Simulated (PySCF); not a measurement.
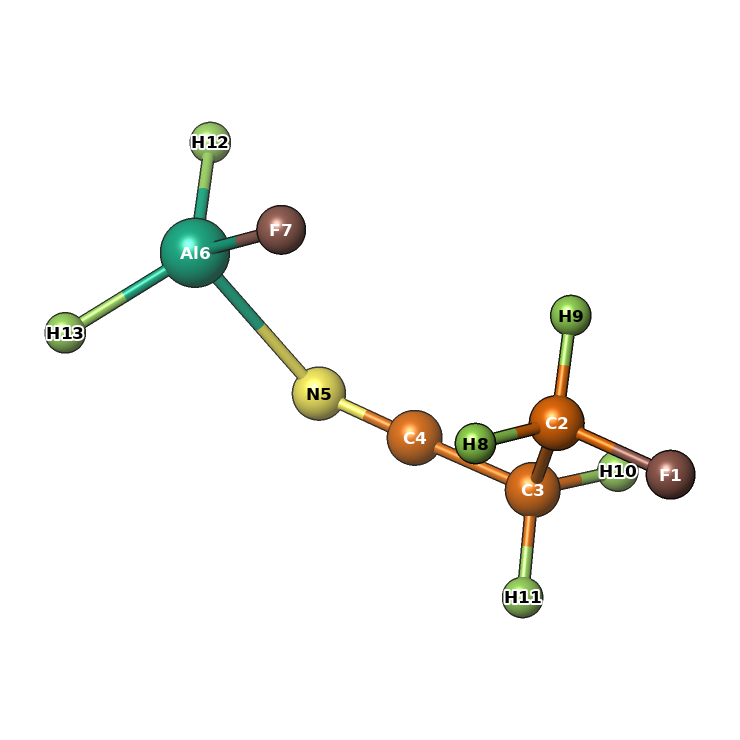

The computed structure is the end point of a GFN2-xTB optimisation. No frequency run is at hand to confirm it as a minimum. Properties computed with B3LYP/pcJ-1 indirect spin-spin coupling, non-relativistic, gas phase (PySCF 2.14.0). Isotopes: 27Al, 13C, 19F, 1H, 15N.

Give the spin–spin coupling constants of these pairs, with the number of bonds between them: C4/N5, C3/N5, N5/F7, F1/H10, C2/N5, C4/F7.

```tsv
pair	bonds apart	J (Hz)
C4, N5	1	−32.5
C3, N5	2	2.2
N5, F7	2	2.8
F1, H10	3	6.1
C2, N5	3	−1.6
C4, F7	3	1.6
```

Density functionals are unreliable for couplings to fluorine, so those rows may be far off.

The geometry is semi-empirical. Around Al such bond lengths and angles can be off by a tenth of an ångström or more and by several degrees, and values that hang on the shape move with them.

Run time: the B3LYP/pcJ-1 indirect spin-spin coupling run behind this (13 atoms in its input) took 70 s of wall time on one thread of Arm Neoverse V1, with a peak memory of 1 GiB. The host was shared, so the time is rough.
